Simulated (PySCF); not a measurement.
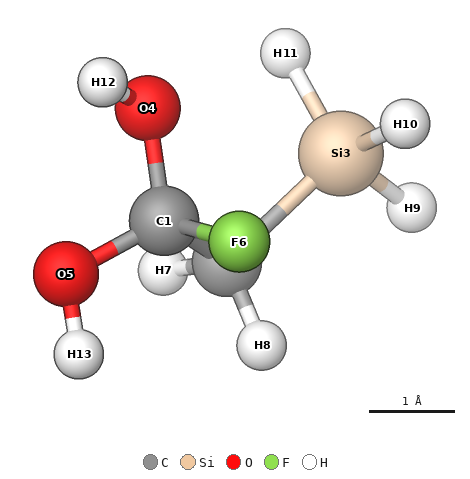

The starting structure (ball-and-stick view, seen at a tilt; atoms are numbered from 1 in the order of the input).

C2H7FO2Si: geometry relaxation

System: C2H7FO2Si.
Method: PBE0-D3(BJ)/def2-SVP geometry optimisation, gas phase (PySCF 2.14.0).

### The program's output
```
step   0  E = -619.41260620  max force = 0.037667
step   1  E = -619.41794423  max force = 0.026112
step   2  E = -619.41892551  max force = 0.007507
step   3  E = -619.41912125  max force = 0.001804
step   4  E = -619.41917389  max force = 0.001801
step   5  E = -619.41922368  max force = 0.002153
step   6  E = -619.41925731  max force = 0.001760
step   7  E = -619.41927147  max force = 0.000639
step   8  E = -619.41927359  max force = 0.000188
optimisation converged
```

### Trajectory as extended XYZ (Å, eV, eV/Å), 9 frames, from step=0 to step=8
```
13
Properties=species:S:1:pos:R:3:forces:R:3 step=0 energy=-16855.07553
C     0.9560    0.2649   -0.0309   -0.4543   1.9369  -0.6917
C    -0.1964   -0.5280   -0.6244    0.3614   0.4661   0.7977
Si   -1.7945   -0.1543    0.3672    1.2898  -0.2619  -0.0923
O     0.8776    0.2959    1.3116   -0.8824  -0.9170   0.1275
O     2.2067   -0.0820   -0.4198    0.4251  -0.3882   0.1828
F     0.7706    1.6313   -0.4854    0.0903  -0.9970   0.1632
H     0.0953   -1.5755   -0.5475   -0.1788  -0.4703   0.0093
H    -0.2797   -0.2660   -1.6812   -0.1370   0.0698  -0.2379
H    -2.8781   -0.6985   -0.4024   -1.0350  -0.4000  -0.5397
H    -1.9305    1.2900    0.5222   -0.1555   0.5686   0.0825
H    -1.7076   -0.8273    1.6772   -0.1096  -0.1229   0.2552
H     1.6336    0.7176    1.6999    0.8301   0.4635   0.0908
H     2.2571   -0.0855   -1.3791   -0.0440   0.0522  -0.1475
13
Properties=species:S:1:pos:R:3:forces:R:3 step=1 energy=-16855.22079
C     1.0049    0.2936   -0.0592    0.1184  -1.3428   0.4309
C    -0.2189   -0.4694   -0.5420   -0.0387   0.0255  -0.0880
Si   -1.8330   -0.0733    0.3748    0.1816   0.0827   0.1218
O     1.0088    0.3336    1.3040   -0.0538   0.2151  -0.0056
O     2.1974   -0.2913   -0.4506   -0.0031   0.1247  -0.0930
F     0.9684    1.5441   -0.5710   -0.0644   0.9256  -0.2765
H    -0.0184   -1.5483   -0.4316   -0.0176   0.0830  -0.0024
H    -0.3432   -0.2576   -1.6178   -0.0292  -0.0527   0.0481
H    -2.9811   -0.6202   -0.3995   -0.0632  -0.0625  -0.1101
H    -2.0157    1.4005    0.5135   -0.0064   0.0087   0.0085
H    -1.8333   -0.7192    1.7193   -0.0136   0.0272   0.0039
H     1.8554    0.7113    1.5826   -0.0511  -0.0521  -0.0231
H     2.2182   -0.3219   -1.4137    0.0412   0.0176  -0.0146
13
Properties=species:S:1:pos:R:3:forces:R:3 step=2 energy=-16855.24749
C     1.0024    0.2701   -0.0572    0.1266  -0.3860   0.1415
C    -0.2208   -0.4878   -0.5431    0.0784   0.0635  -0.0459
Si   -1.8212   -0.0666    0.3797    0.0103   0.0505   0.0442
O     0.9955    0.3205    1.3053    0.0348  -0.0056  -0.1463
O     2.2089   -0.2766   -0.4611   -0.1895   0.1120   0.0847
F     0.9433    1.5512   -0.5605   -0.0371   0.1862  -0.0937
H    -0.0274   -1.5653   -0.4306   -0.0060  -0.0103   0.0123
H    -0.3527   -0.2812   -1.6173   -0.0007  -0.0183   0.0112
H    -2.9709   -0.6145   -0.4042    0.0008  -0.0132  -0.0204
H    -1.9916    1.4104    0.5059   -0.0020  -0.0113  -0.0016
H    -1.8326   -0.6979    1.7305   -0.0098   0.0095  -0.0001
H     1.8383    0.7016    1.5865    0.0052  -0.0110   0.0039
H     2.2384   -0.2820   -1.4248   -0.0109   0.0340   0.0100
13
Properties=species:S:1:pos:R:3:forces:R:3 step=3 energy=-16855.25282
C     0.9995    0.2572   -0.0540    0.0928   0.0023   0.0566
C    -0.2184   -0.5004   -0.5401    0.0161   0.0036  -0.0025
Si   -1.8163   -0.0607    0.3802   -0.0325   0.0073  -0.0191
O     1.0009    0.3010    1.3053   -0.0139  -0.0040  -0.0319
O     2.2088   -0.2606   -0.4659   -0.0779   0.0150  -0.0188
F     0.9191    1.5505   -0.5532   -0.0223  -0.0139  -0.0017
H    -0.0284   -1.5778   -0.4220   -0.0124  -0.0128   0.0174
H    -0.3518   -0.2996   -1.6144    0.0063  -0.0045  -0.0054
H    -2.9622   -0.6137   -0.4093    0.0088   0.0040   0.0130
H    -1.9812    1.4176    0.4898    0.0021  -0.0044  -0.0031
H    -1.8404   -0.6760    1.7378   -0.0003  -0.0005   0.0008
H     1.8439    0.6832    1.5839    0.0093  -0.0060   0.0019
H     2.2361   -0.2389   -1.4292    0.0239   0.0138  -0.0073
13
Properties=species:S:1:pos:R:3:forces:R:3 step=4 energy=-16855.25425
C     1.0002    0.2518   -0.0506   -0.0028   0.0926  -0.0236
C    -0.2167   -0.5079   -0.5346   -0.0138  -0.0200   0.0187
Si   -1.8175   -0.0576    0.3781   -0.0139  -0.0042  -0.0304
O     1.0089    0.2880    1.3075    0.0092  -0.0109  -0.0009
O     2.2086   -0.2503   -0.4763    0.0026  -0.0252  -0.0153
F     0.9035    1.5493   -0.5439   -0.0021  -0.0405   0.0241
H    -0.0299   -1.5855   -0.4098   -0.0082  -0.0005   0.0134
H    -0.3490   -0.3127   -1.6100    0.0111  -0.0055  -0.0080
H    -2.9608   -0.6155   -0.4110    0.0026   0.0026   0.0111
H    -1.9794    1.4216    0.4735    0.0005   0.0019  -0.0008
H    -1.8488   -0.6604    1.7411    0.0029  -0.0019   0.0026
H     1.8535    0.6683    1.5838    0.0068  -0.0035   0.0023
H     2.2369   -0.2073   -1.4390    0.0051   0.0152   0.0070
13
Properties=species:S:1:pos:R:3:forces:R:3 step=5 energy=-16855.25560
C     1.0010    0.2479   -0.0468   -0.0795   0.1107  -0.0418
C    -0.2159   -0.5170   -0.5252   -0.0186  -0.0023   0.0229
Si   -1.8218   -0.0539    0.3729    0.0063  -0.0059  -0.0190
O     1.0257    0.2691    1.3102    0.0032  -0.0079   0.0413
O     2.2071   -0.2375   -0.4921    0.0657  -0.0429  -0.0321
F     0.8860    1.5506   -0.5264    0.0105  -0.0610   0.0274
H    -0.0319   -1.5938   -0.3878    0.0037   0.0100   0.0071
H    -0.3448   -0.3330   -1.6031    0.0123  -0.0099  -0.0077
H    -2.9619   -0.6230   -0.4119   -0.0027  -0.0013   0.0027
H    -1.9830    1.4265    0.4457   -0.0019   0.0036   0.0013
H    -1.8600   -0.6364    1.7447    0.0042   0.0000   0.0024
H     1.8747    0.6437    1.5814   -0.0011  -0.0030  -0.0059
H     2.2342   -0.1614   -1.4527   -0.0021   0.0096   0.0015
13
Properties=species:S:1:pos:R:3:forces:R:3 step=6 energy=-16855.25652
C     1.0011    0.2462   -0.0436   -0.0905   0.0574  -0.0393
C    -0.2156   -0.5227   -0.5162   -0.0179   0.0068   0.0068
Si   -1.8262   -0.0504    0.3679    0.0115  -0.0057  -0.0007
O     1.0403    0.2526    1.3132    0.0137  -0.0034   0.0285
O     2.2047   -0.2287   -0.5084    0.0691  -0.0342  -0.0118
F     0.8738    1.5510   -0.5100    0.0139  -0.0220   0.0188
H    -0.0311   -1.5975   -0.3658    0.0036   0.0054   0.0012
H    -0.3398   -0.3511   -1.5969    0.0087  -0.0122  -0.0022
H    -2.9630   -0.6328   -0.4110   -0.0036  -0.0031  -0.0031
H    -1.9904    1.4307    0.4197   -0.0026   0.0019   0.0011
H    -1.8671   -0.6133    1.7480    0.0027   0.0028   0.0012
H     1.8942    0.6205    1.5781   -0.0014   0.0009  -0.0018
H     2.2285   -0.1225   -1.4662   -0.0072   0.0054   0.0014
13
Properties=species:S:1:pos:R:3:forces:R:3 step=7 energy=-16855.25690
C     1.0005    0.2464   -0.0428   -0.0328   0.0061  -0.0030
C    -0.2166   -0.5243   -0.5117   -0.0020   0.0165  -0.0020
Si   -1.8293   -0.0486    0.3656    0.0064  -0.0034   0.0068
O     1.0493    0.2442    1.3142    0.0001  -0.0024   0.0129
O     2.2033   -0.2258   -0.5174    0.0268  -0.0119  -0.0077
F     0.8708    1.5526   -0.5001    0.0028  -0.0025   0.0007
H    -0.0306   -1.5975   -0.3530    0.0017   0.0009  -0.0004
H    -0.3377   -0.3620   -1.5943    0.0034  -0.0070   0.0003
H    -2.9641   -0.6414   -0.4087   -0.0009  -0.0024  -0.0029
H    -1.9983    1.4325    0.4049   -0.0018   0.0007  -0.0003
H    -1.8690   -0.5991    1.7509    0.0016   0.0030   0.0004
H     1.9063    0.6078    1.5748   -0.0025   0.0017  -0.0035
H     2.2249   -0.1030   -1.4733   -0.0026   0.0007  -0.0014
13
Properties=species:S:1:pos:R:3:forces:R:3 step=8 energy=-16855.25696
C     1.0002    0.2468   -0.0433   -0.0052  -0.0097   0.0028
C    -0.2170   -0.5235   -0.5113   -0.0007   0.0073  -0.0046
Si   -1.8294   -0.0482    0.3661    0.0007  -0.0020   0.0039
O     1.0499    0.2432    1.3140    0.0025   0.0006  -0.0022
O     2.2029   -0.2266   -0.5193    0.0024   0.0011   0.0012
F     0.8714    1.5529   -0.4995    0.0016   0.0038  -0.0013
H    -0.0302   -1.5963   -0.3509   -0.0013  -0.0016   0.0000
H    -0.3375   -0.3640   -1.5944    0.0008  -0.0024   0.0007
H    -2.9636   -0.6446   -0.4065    0.0002  -0.0011  -0.0002
H    -2.0012    1.4327    0.4025   -0.0009  -0.0001  -0.0009
H    -1.8668   -0.5955    1.7526    0.0008   0.0019   0.0003
H     1.9072    0.6066    1.5736   -0.0002   0.0024   0.0006
H     2.2237   -0.1016   -1.4749   -0.0006  -0.0002  -0.0003
```

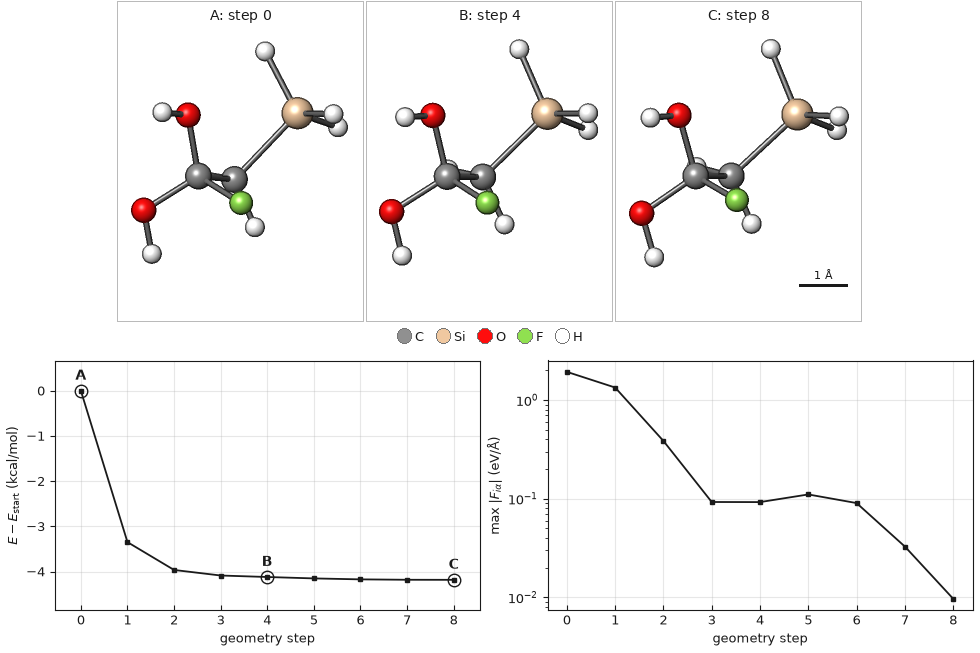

Frames of the relaxation (ball-and-stick view, seen at a tilt) above the curves, on which the letters mark them (steps are counted from 0).

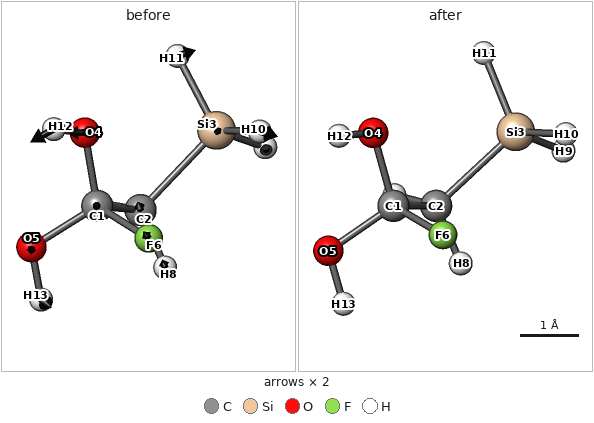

Before (left) and after (right) the relaxation, at one scale (ball-and-stick view, seen at a tilt). The black arrows give the displacements, magnified 2 times. The energy falls by 4.18 kcal/mol in 8 geometry steps. The largest force component goes from 1.9 to 0.0097 eV/Å. The atom that moves furthest after the best rigid fit is H12 (0.24 Å). By element the largest moves are H 0.24 Å, O 0.15 Å, C 0.09 Å, F 0.08 Å, Si 0.05 Å. Among the contacts that change: C1–F6 1.452 → 1.389 Å, Si3–H9 1.436 → 1.496 Å, Si3–H10 1.459 → 1.491 Å, C1–O5 1.355 → 1.377 Å. Among the angles that change: C1–C2–Si3 109.2° → 114.4°, C1–O4–H12 111.9° → 107.5°, Si3–C2–H8 113.0° → 109.0°. (Atoms are counted from 1 in the order of the input.)

This output came from the following input.

### Input
```
{"job": {"xc": "PBE0", "basis": "def2-SVP", "d3": "d3bj", "grid": 2, "kind": "geom", "shake": 0.01}, "charge": 0, "multiplicity": 1}
C      0.956049     0.264899    -0.030873
C     -0.196358    -0.527973    -0.624428
Si    -1.794474    -0.154273     0.367210
O      0.877621     0.295877     1.311618
O      2.206690    -0.081962    -0.419815
F      0.770580     1.631247    -0.485372
H      0.095258    -1.575479    -0.547532
H     -0.279654    -0.265971    -1.681236
H     -2.878125    -0.698511    -0.402442
H     -1.930515     1.290014     0.522186
H     -1.707571    -0.827323     1.677242
H      1.633627     0.717562     1.699901
H      2.257082    -0.085479    -1.379056
```

The first line tells a small driver script what to run in PySCF; the rest is the geometry in Å.

Launched with:
```bash
OMP_NUM_THREADS=1 python <driver script> task.json out
```

### Summary

| quantity | value |
| --- | --- |
| outcome | converged |
| total energy | −619.419274 hartree |
| dipole moment | 1.80 D |
| point group | C1 |
| hardware | 1 CPU thread, shared host |
| wall time | 70 s |
| peak memory | 0.65 GiB |

Hardware: one thread of Arm Neoverse V1. The machine was shared with other jobs.
